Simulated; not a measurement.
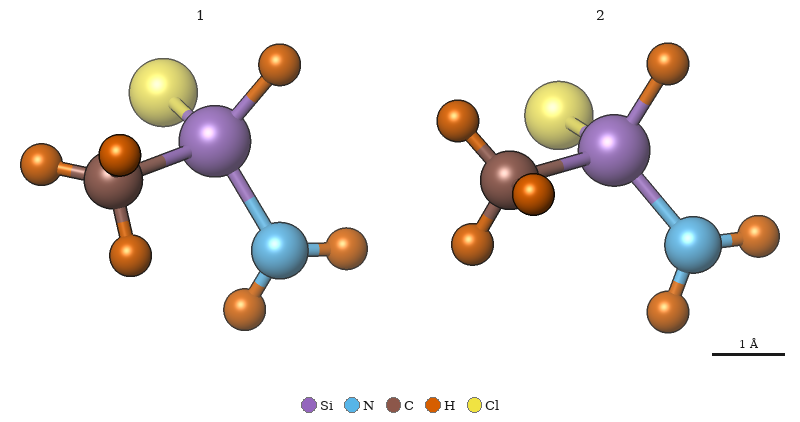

Two geometries of CH$_{6}$ClNSi, drawn at one scale. One is the start of a relaxation, the other its converged end. A ball-and-stick model, seen at a tilt.

All numbers below come from an electronic-structure code, RKS PBE0/def2-SVP. Settings: no spin polarisation; force threshold 0.03 eV/Å; at most 50 steps.

Which of the two is the end point?

Answer. Structure 2 is the relaxed one. The run was meant to prepare an end point of a later path (reaction) calculation, from a guessed geometry; whether the relaxed structure still is that end point isn't judged here. Over 10 accepted moves (12 points after the start) the energy falls by 27.5 kJ/mol. The largest force component goes from 1.2 to 0.011 eV/Å. The line search rejected the trial steps at points 3, 9 of the run, counted from 0. The forces were under the threshold at step 10 (counted from 0), but the run went on from there. The atom that moves furthest after the best rigid fit is an H atom (0.90 Å). By element the largest moves are H 0.90 Å, Cl 0.33 Å, N 0.20 Å, Si 0.13 Å, C 0.05 Å. Near-neighbour distances that change, for instance: N–Si 1.776 → 1.719 Å, C–H 1.088 → 1.101 Å, C–Si 1.850 → 1.862 Å, Cl–Si 2.089 → 2.099 Å. Bond angles that change, for instance: Si–C–H 95.5° → 110.6°, N–Si–C 99.0° → 109.7°, Si–C–H 116.1° → 110.6°. Among other motions, groups turn about C–Si by about 50°.

Time and hardware: the PBE0/def2-SVP relaxation behind this (10 atoms in its input) needed 26 s on 2 threads of Arm Neoverse V2, with a peak memory of 0.19 GiB. Launch command: `dft run input.yaml --threads 2 --pin off --max-ram 3072MiB --backend cpu --events-out ev --progress --plain --runs-dir out`. The host was shared, and the program was a development build.
